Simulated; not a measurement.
**SiC5: from a guess to a relaxed structure**

Where does this trial cell of SiC5 go when cell and atoms are let free?

Program: an electronic-structure code. Level of theory: DFT PBE, scalar-relativistic, plane waves, PAW. These are calculated values, not measurements.

## 1. The system as given

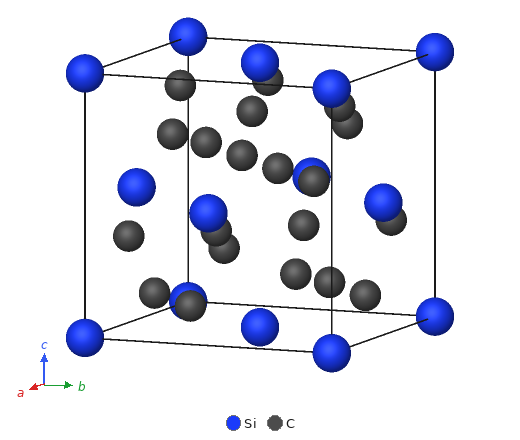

The starting structure, seen slightly off an axis (silicon blue, carbon dark grey). Atoms on the faces are drawn again on the opposite ones. The cell drawn here is the conventional one.

Coordinates:

```cif
data_structure
_symmetry_space_group_name_H-M 'F-43m'
_symmetry_Int_Tables_number 216
_cell_length_a 7.0829
_cell_length_b 7.0829
_cell_length_c 7.0829
_cell_angle_alpha 90.000
_cell_angle_beta 90.000
_cell_angle_gamma 90.000
_cell_volume 355.33
loop_
_atom_site_label
_atom_site_type_symbol
_atom_site_symmetry_multiplicity
_atom_site_Wyckoff_symbol
_atom_site_fract_x
_atom_site_fract_y
_atom_site_fract_z
_atom_site_occupancy
Si1 Si 4 a 0.00000 0.00000 0.00000 1
C1 C 4 c 0.25000 0.25000 0.25000 1
C2 C 16 e 0.62500 0.12500 0.12500 1
```

Recipe of the guess: species swapped into a database cell of ZrNi5 (F-43m, No. 216), with Si on the Zr sites and C on the Ni sites. The dimensions are guesses.

## 2. The guess as it stands, on a coarse mesh

The input, input.yaml:

```yaml
crystal:
  lattice:
    - [0.0, 3.54145726, 3.54145726]
    - [3.54145726, 0.0, 3.54145726]
    - [3.54145726, 3.54145726, 0.0]
  atoms:
    - { symbol: Si, position: [0.0, 0.0, 0.0] }
    - { symbol: C, position: [0.75, 0.75, 0.75] }
    - { symbol: C, position: [0.375, 0.375, 0.875] }
    - { symbol: C, position: [0.375, 0.875, 0.375] }
    - { symbol: C, position: [0.875, 0.375, 0.375] }
    - { symbol: C, position: [0.375, 0.375, 0.375] }
basis:
  ecutwfc: 420
kpoints:
  mp_grid: { grid: [4, 4, 4] }
hamiltonian:
  xc: pbe
scf:
  occupations: { method: gaussian, width: 0.1 }
  lower_state_search: "off"
output:
  forces: true
  stress: true
  eigenvalues: true
```

Started as:

```bash
dft run input.yaml --threads 1 --pin off --max-ram 2560MiB --backend cpu --events-out ev --progress --plain --runs-dir out
```

The program printed, cut to the lines that bear on the results:

```text
Warning: RAYON_NUM_THREADS=1 ignored (pool sized by the plan → 1); use --threads N
[...]
Pseudopotentials: kind: paw
Pseudopotential: Si, paw, valence charge 4, recommended cutoff 420 eV (normal), Si.paw
Pseudopotential: C, paw, valence charge 4, recommended cutoff 420 eV (normal), C.paw
Functional definition: PBE
[...]
Crystal: 6 atoms, lattice volume = 88.833 Å³
Basis set: ecut = 420 eV, 1807 PW (Γ), exchange–correlation on 72×72×72 points (8 copies of the dense FFT grid, shifted against one another)
Bands: 18, of which v1, the nominal top of the filled ones, is band 12 counted from 1 (11 counted from 0)
Symmetry: 24 space group operations
Space group: F-43m (ITA 216), of the structure as read, at distance tolerance 4.5e-5 Å
[...]
--- Forces (eV/Å), atoms counted from 1 ---
  atom   1  Si    -0.00000000     0.00000000     0.00000000
  atom   2  C      0.00000000     0.00000000     0.00000000
  atom   3  C      0.11245594     0.11245594    -0.11245594
  atom   4  C      0.11245594    -0.11245594     0.11245594
  atom   5  C     -0.11245594     0.11245594     0.11245594
  atom   6  C     -0.11245594    -0.11245594    -0.11245594
[...]
--- Stress (GPa, compression-positive) ---
      -24.267598       0.000000      -0.000000
        0.000000     -24.267598       0.000000
       -0.000000       0.000000     -24.267598
  P = ⅓ Tr σ = -24.2676 GPa (-242.676 kbar)
--- Band table (eV; the first three rows and the last of 8) ---
  k-point 0: bands = ["-8.9529", "-4.4065", "-3.5945", "-3.5945", "-3.5945", "-1.5118", "-0.2663", "0.3623", "0.3623", "0.3623", "2.3183", "2.3183", "2.9924", "2.9924", "2.9924", "6.7462", "6.7462", "6.7462"]
[...]
```

Wall time 1.6 s (1 thread of Intel Xeon at 2.70GHz, shared host); peak memory 0.32 GiB.

Read-out: pressure -24.3 GPa, largest force 0.19 eV/Å, gap on this mesh none (metal). A cheap, loose relaxation comes first.

## 3. Spin check on a coarse mesh

The input, input.yaml:

```yaml
crystal:
  lattice:
    - [0.0, 3.54145726, 3.54145726]
    - [3.54145726, 0.0, 3.54145726]
    - [3.54145726, 3.54145726, 0.0]
  atoms:
    - { symbol: Si, position: [0.0, 0.0, 0.0] }
    - { symbol: C, position: [0.75, 0.75, 0.75], spin: 1.0 }
    - { symbol: C, position: [0.375, 0.375, 0.875], spin: 1.0 }
    - { symbol: C, position: [0.375, 0.875, 0.375], spin: 1.0 }
    - { symbol: C, position: [0.875, 0.375, 0.375], spin: 1.0 }
    - { symbol: C, position: [0.375, 0.375, 0.375], spin: 1.0 }
basis:
  ecutwfc: 420
kpoints:
  mp_grid: { grid: [4, 4, 4] }
hamiltonian:
  xc: pbe
scf:
  occupations: { method: gaussian, width: 0.1 }
  lower_state_search: "off"
output:
  forces: true
  stress: true
  eigenvalues: true
  populations: true
magnetization:
  spin_polarized: true
```

Started as:

```bash
dft run input.yaml --threads 1 --pin off --max-ram 2560MiB --backend cpu --events-out ev --progress --plain --runs-dir out
```

The program printed, cut to the lines that bear on the results:

```text
[...]
SCF converged after 29 iterations
Magnetization: 0.0000 μB (12.0000 up, 12.0000 down)
Absolute magnetization: 0.0001 μB (∫|ρ↑−ρ↓|, with the PAW one-centre terms)
Spin contamination: 0.0000 ħ² per cell (⟨S²⟩ above its minimum at these occupations)
[...]
--- Löwdin populations: 6 sites ---
  site symbol       q [e]    m [muB]
     0     Si      3.3896     0.0000
     1      C      4.0685     0.0000
     2      C      4.1133    -0.0000
     3      C      4.1133    -0.0000
     4      C      4.1133    -0.0000
     5      C      4.1133    -0.0000
  spilling = 0.003693 (of n_electrons = 24.000000)
```

Wall time 10 s (1 thread of Intel Xeon at 2.70GHz, shared host); peak memory 0.34 GiB.

Site by site:

```csv
atom,Löwdin electrons
Si1,3.39
C2,4.07
C3,4.11
C4,4.11
C5,4.11
C6,4.11
```

The same cell is solved with trial moments on C. The largest site moment that stays is 0.00 μB and the cell's total 0.00 μB. The workflow keeps spin only above 0.25 μB on a site, so the next run goes without spin.

(Part 1 of 3 ends here.)
